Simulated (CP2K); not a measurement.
# NEXAFS of isocyanic acid from linear-response TDDFT, part 2 of 2

Where do the core excitations of isocyanic acid lie (O K and C K edges), and which settings decide that?

CP2K 2026.2; core excitations of isocyanic acid by linear-response TDDFT with core-valence separation.

So far. Step 4 (GW2X correction, O K edge): Against PBEh(45%) in aug-cc-pVTZ, the leading line moves by +3.05 eV, to 532.30 eV. Step 6 (GW2X correction, C K edge): Against PBEh(45%) in aug-cc-pVTZ, the leading line moves by +5.96 eV, to 289.66 eV.

## 7. Another functional, O K edge

Level of this step: core excitations by linear-response TDDFT with core-valence separation, all-electron GAPW, PBEh(60%) (CP2K).

Changed: functional from PBEh(45%) to PBEh(60%).

run.inp

```
&GLOBAL
  PROJECT mol
  RUN_TYPE ENERGY
  PRINT_LEVEL LOW
  PREFERRED_DIAG_LIBRARY SCALAPACK
&END GLOBAL
&FORCE_EVAL
  &DFT
    BASIS_SET_FILE_NAME EMSL_BASIS_SETS
    POTENTIAL_FILE_NAME POTENTIAL
    AUTO_BASIS RI_XAS MEDIUM
    CHARGE 0
    &MGRID
      CUTOFF 300
      REL_CUTOFF 50
      NGRIDS 5
    &END MGRID
    &QS
      METHOD GAPW
    &END QS
    &POISSON
      PERIODIC NONE
      PSOLVER WAVELET
    &END POISSON
    &SCF
      SCF_GUESS ATOMIC
      EPS_SCF 1.0E-07
      MAX_SCF 60
    &END SCF
    &XC
      &XC_FUNCTIONAL
        &HYB_GGA_XC_PBEH
          _BETA 0.60
        &END HYB_GGA_XC_PBEH
      &END XC_FUNCTIONAL
      &HF
        FRACTION 0.6
        &MEMORY
          MAX_MEMORY 3000
        &END MEMORY
      &END HF
    &END XC
    &XAS_TDP
      &DONOR_STATES
        DEFINE_EXCITED BY_INDEX
        ATOM_LIST 3
        STATE_TYPES 1s
        N_SEARCH 3
        LOCALIZE
      &END DONOR_STATES
      TAMM_DANCOFF T
      N_EXCITED 30
      GRID O 150 200
      &KERNEL
        RI_REGION 3
        &XC_FUNCTIONAL
          &HYB_GGA_XC_PBEH
            _BETA 0.60
          &END HYB_GGA_XC_PBEH
        &END XC_FUNCTIONAL
        &EXACT_EXCHANGE
          FRACTION 0.6
        &END EXACT_EXCHANGE
      &END KERNEL
    &END XAS_TDP
    &LOCALIZE
    &END LOCALIZE
  &END DFT
  &SUBSYS
    &CELL
      ABC 11 11 11
      PERIODIC NONE
    &END CELL
    &TOPOLOGY
      &CENTER_COORDINATES
      &END CENTER_COORDINATES
    &END TOPOLOGY
    &COORD
      N    -0.713606    0.319928    0.010295
      C     0.458872    0.018278   -0.173171
      O     1.595827   -0.139792   -0.453342
      H    -1.341092   -0.198414    0.616218
    &END COORD
    &KIND N
      BASIS_SET aug-cc-pVTZ
      POTENTIAL ALL
    &END KIND
    &KIND C
      BASIS_SET aug-cc-pVTZ
      POTENTIAL ALL
    &END KIND
    &KIND O
      BASIS_SET aug-cc-pVTZ
      POTENTIAL ALL
    &END KIND
    &KIND H
      BASIS_SET aug-cc-pVTZ
      POTENTIAL ALL
    &END KIND
  &END SUBSYS
&END FORCE_EVAL
```

On the command line:

```console
$ OMP_NUM_THREADS=2 cp2k.psmp -i run.inp -o run.out
```

Numbers of over 12 decimals in the logs are rounded to 6 here.

What it wrote:

```text
 [... SCF ...]
 Total energy:                                              -168.556887
 [...]
  # Start of calculations for donor state of type 1s for atom   3 of kind O
    The following localized MO(s) have been associated with the donor state(s)
    based on the overlap with the components of a minimal STO basis:
                                             Spin   MO index     overlap(sum)
                                                1          1          1.00003
    The next best overlap for spin 1 is 0.00000 for MO with index    1
    Mulliken population analysis retricted to the associated MO(s) yields:
                                                  Spin  MO index     charge
                                                     1         1      1.001
    Calculations done:
    First singlet XAS excitation energy (eV):                535.145254
  !===========================================================================!
  !     End of TDDFPT driven X-rays absorption spectroscopy calculations      !
  !===========================================================================!
 ENERGY| Total FORCE_EVAL ( QS ) energy [hartree]           -168.556887
```

Run time: 47 s. Hardware: 2 threads of Arm Neoverse V1, shared host; peak memory 1.6 GiB.

Against PBEh(45%) in aug-cc-pVTZ, the leading line moves by +5.89 eV, to 535.14 eV; the strength of O3's goes from 0.0363 to 0.0419. The next line of O3 over the strength cut lies 1.81 eV higher, against 1.65.

## 8. Another functional, C K edge

Changed: functional from PBEh(45%) to PBE.

run.inp

```
&GLOBAL
  PROJECT mol
  RUN_TYPE ENERGY
  PRINT_LEVEL LOW
  PREFERRED_DIAG_LIBRARY SCALAPACK
&END GLOBAL
&FORCE_EVAL
  &DFT
    BASIS_SET_FILE_NAME EMSL_BASIS_SETS
    POTENTIAL_FILE_NAME POTENTIAL
    AUTO_BASIS RI_XAS MEDIUM
    CHARGE 0
    &MGRID
      CUTOFF 300
      REL_CUTOFF 50
      NGRIDS 5
    &END MGRID
    &QS
      METHOD GAPW
    &END QS
    &POISSON
      PERIODIC NONE
      PSOLVER WAVELET
    &END POISSON
    &SCF
      SCF_GUESS ATOMIC
      EPS_SCF 1.0E-07
      MAX_SCF 60
    &END SCF
    &XC
      &XC_FUNCTIONAL
        &PBE
        &END PBE
      &END XC_FUNCTIONAL
    &END XC
    &XAS_TDP
      &DONOR_STATES
        DEFINE_EXCITED BY_INDEX
        ATOM_LIST 2
        STATE_TYPES 1s
        N_SEARCH 3
        LOCALIZE
      &END DONOR_STATES
      TAMM_DANCOFF T
      N_EXCITED 30
      GRID C 150 200
      &KERNEL
        RI_REGION 3
        &XC_FUNCTIONAL
          &PBE
          &END PBE
        &END XC_FUNCTIONAL
      &END KERNEL
    &END XAS_TDP
    &LOCALIZE
    &END LOCALIZE
  &END DFT
  &SUBSYS
    &CELL
      ABC 11 11 11
      PERIODIC NONE
    &END CELL
    &TOPOLOGY
      &CENTER_COORDINATES
      &END CENTER_COORDINATES
    &END TOPOLOGY
    &COORD
      N    -0.713606    0.319928    0.010295
      C     0.458872    0.018278   -0.173171
      O     1.595827   -0.139792   -0.453342
      H    -1.341092   -0.198414    0.616218
    &END COORD
    &KIND N
      BASIS_SET aug-cc-pVTZ
      POTENTIAL ALL
    &END KIND
    &KIND C
      BASIS_SET aug-cc-pVTZ
      POTENTIAL ALL
    &END KIND
    &KIND O
      BASIS_SET aug-cc-pVTZ
      POTENTIAL ALL
    &END KIND
    &KIND H
      BASIS_SET aug-cc-pVTZ
      POTENTIAL ALL
    &END KIND
  &END SUBSYS
&END FORCE_EVAL
```

What it wrote:

```text
 [... SCF ...]
 Total energy:                                              -168.572999
 [...]
  # Start of calculations for donor state of type 1s for atom   2 of kind C
    The following localized MO(s) have been associated with the donor state(s)
    based on the overlap with the components of a minimal STO basis:
                                             Spin   MO index     overlap(sum)
                                                1          3          1.01997
    The next best overlap for spin 1 is 0.00000 for MO with index    1
    Mulliken population analysis retricted to the associated MO(s) yields:
                                                  Spin  MO index     charge
                                                     1         3      1.023
    Calculations done:
    First singlet XAS excitation energy (eV):                271.933528
  !===========================================================================!
  !     End of TDDFPT driven X-rays absorption spectroscopy calculations      !
  !===========================================================================!
 ENERGY| Total FORCE_EVAL ( QS ) energy [hartree]           -168.572999
```

Run time: 24 s. Hardware: 2 threads; peak memory 1 GiB.

Against PBEh(45%) in aug-cc-pVTZ, the leading line moves by -11.65 eV, to 272.05 eV; the strength of C2's goes from 0.0791 to 0.0388. The next line of C2 over the strength cut lies 1.38 eV higher, against 1.32.

## 9. Another basis, O K edge

Changed: basis from aug-cc-pVTZ to 6-311G**.

run.inp

```
&GLOBAL
  PROJECT mol
  RUN_TYPE ENERGY
  PRINT_LEVEL LOW
  PREFERRED_DIAG_LIBRARY SCALAPACK
&END GLOBAL
&FORCE_EVAL
  &DFT
    BASIS_SET_FILE_NAME EMSL_BASIS_SETS
    POTENTIAL_FILE_NAME POTENTIAL
    AUTO_BASIS RI_XAS MEDIUM
    CHARGE 0
    &MGRID
      CUTOFF 300
      REL_CUTOFF 50
      NGRIDS 5
    &END MGRID
    &QS
      METHOD GAPW
    &END QS
    &POISSON
      PERIODIC NONE
      PSOLVER WAVELET
    &END POISSON
    &SCF
      SCF_GUESS ATOMIC
      EPS_SCF 1.0E-07
      MAX_SCF 60
    &END SCF
    &XC
      &XC_FUNCTIONAL
        &HYB_GGA_XC_PBEH
          _BETA 0.45
        &END HYB_GGA_XC_PBEH
      &END XC_FUNCTIONAL
      &HF
        FRACTION 0.45
        &MEMORY
          MAX_MEMORY 3000
        &END MEMORY
      &END HF
    &END XC
    &XAS_TDP
      &DONOR_STATES
        DEFINE_EXCITED BY_INDEX
        ATOM_LIST 3
        STATE_TYPES 1s
        N_SEARCH 3
        LOCALIZE
      &END DONOR_STATES
      TAMM_DANCOFF T
      N_EXCITED 30
      GRID O 150 200
      &KERNEL
        RI_REGION 3
        &XC_FUNCTIONAL
          &HYB_GGA_XC_PBEH
            _BETA 0.45
          &END HYB_GGA_XC_PBEH
        &END XC_FUNCTIONAL
        &EXACT_EXCHANGE
          FRACTION 0.45
        &END EXACT_EXCHANGE
      &END KERNEL
    &END XAS_TDP
    &LOCALIZE
    &END LOCALIZE
  &END DFT
  &SUBSYS
    &CELL
      ABC 11 11 11
      PERIODIC NONE
    &END CELL
    &TOPOLOGY
      &CENTER_COORDINATES
      &END CENTER_COORDINATES
    &END TOPOLOGY
    &COORD
      N    -0.713606    0.319928    0.010295
      C     0.458872    0.018278   -0.173171
      O     1.595827   -0.139792   -0.453342
      H    -1.341092   -0.198414    0.616218
    &END COORD
    &KIND N
      BASIS_SET 6-311G**
      POTENTIAL ALL
    &END KIND
    &KIND C
      BASIS_SET 6-311G**
      POTENTIAL ALL
    &END KIND
    &KIND O
      BASIS_SET 6-311G**
      POTENTIAL ALL
    &END KIND
    &KIND H
      BASIS_SET 6-311G**
      POTENTIAL ALL
    &END KIND
  &END SUBSYS
&END FORCE_EVAL
```

What it wrote:

```text
 [... SCF ...]
 Total energy:                                              -168.535768
 [...]
  # Start of calculations for donor state of type 1s for atom   3 of kind O
    The following localized MO(s) have been associated with the donor state(s)
    based on the overlap with the components of a minimal STO basis:
                                             Spin   MO index     overlap(sum)
                                                1          1          0.99913
    The next best overlap for spin 1 is 0.00000 for MO with index    1
    Mulliken population analysis retricted to the associated MO(s) yields:
                                                  Spin  MO index     charge
                                                     1         1      1.000
    Calculations done:
    First singlet XAS excitation energy (eV):                529.083628
  !===========================================================================!
  !     End of TDDFPT driven X-rays absorption spectroscopy calculations      !
  !===========================================================================!
 ENERGY| Total FORCE_EVAL ( QS ) energy [hartree]           -168.535768
```

Wall time 19 s (2 threads); peak memory 0.97 GiB.

Against PBEh(45%) in aug-cc-pVTZ, the leading line moves by -0.17 eV, to 529.08 eV. The next line of O3 over the strength cut lies 1.72 eV higher, against 1.65.

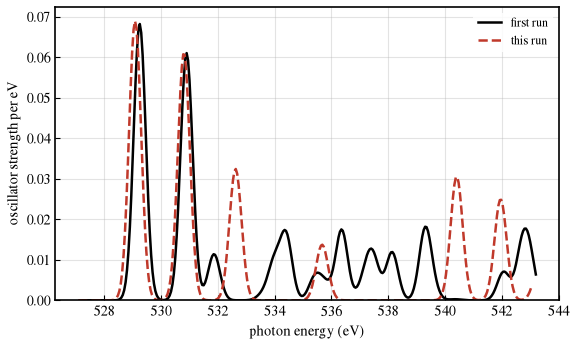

This run beside the first.

## 10. The O K edge level by level

```csv
level,exact exchange (%),O3 (eV)
PBEh(45%),45,529.25
PBEh(60%),60,535.14
PBEh(45%) + GW2X,45,532.30
```

Leading lines.

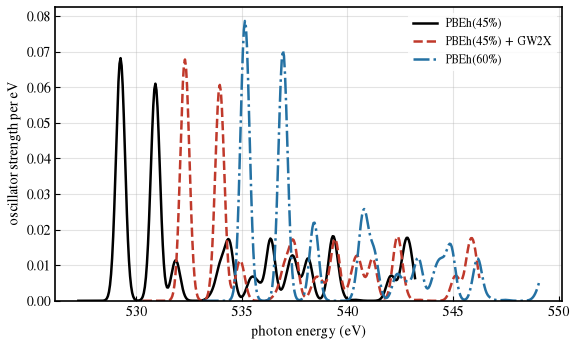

The spectrum at each level.

## 11. The C K edge level by level

```csv
level,exact exchange (%),C2 (eV)
PBE,0,272.05
PBEh(45%),45,283.70
PBEh(45%) + GW2X,45,289.66
```

Leading lines.

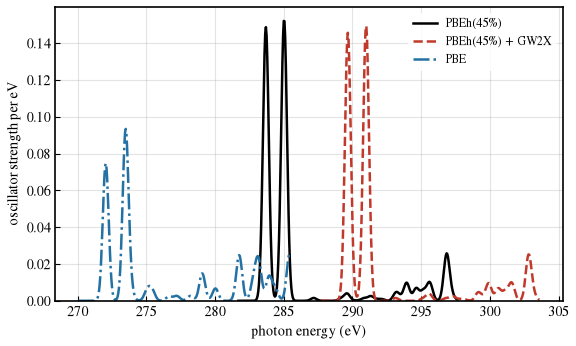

The spectrum at each level.

## 12. What came out

| Quantity | Value |
| --- | --- |
| O 1s ionisation energy, PBEh(45%) + GW2X | O3 537.49 eV |
| C 1s ionisation energy, PBEh(45%) + GW2X | C2 296.14 eV |
| O K edge, leading lines, PBEh(45%) + GW2X | O3 532.30 eV |
| C K edge, leading lines, PBEh(45%) + GW2X | C2 289.66 eV |

What this shows: At the O K edge the leading line of O3 moves from 529.2 eV (PBEh(45%)) to 535.1 eV (PBEh(60%)); with GW2X it lies at 532.3 eV (PBEh(45%)). At the C K edge the leading line of C2 moves from 272.1 eV (PBE) to 283.7 eV (PBEh(45%)); with GW2X it lies at 289.7 eV (PBEh(45%)). Lines are vertical, at one geometry, with no vibrational structure. GW2X ionisation energies and lines can be off by 1 to 2 eV either way, and a good line position may hide errors that cancel. These values hold no scalar relativity, about 0.4 eV for O 1s. Rydberg lines, and the discretised continuum above threshold, depend on the basis and the box.

[Banner, clock and machine lines of the logs are left out without a mark of their own.]

[Logs are printed without paths, hosts, clocks, repeated set-up lines and the standing remarks that a program may print on its own settings, such as how far it seeks lower states.]

[Hosts, paths, dates, database ids (printed as entryN), source tags and the programs' standing remarks are cut or masked in the printed files.]
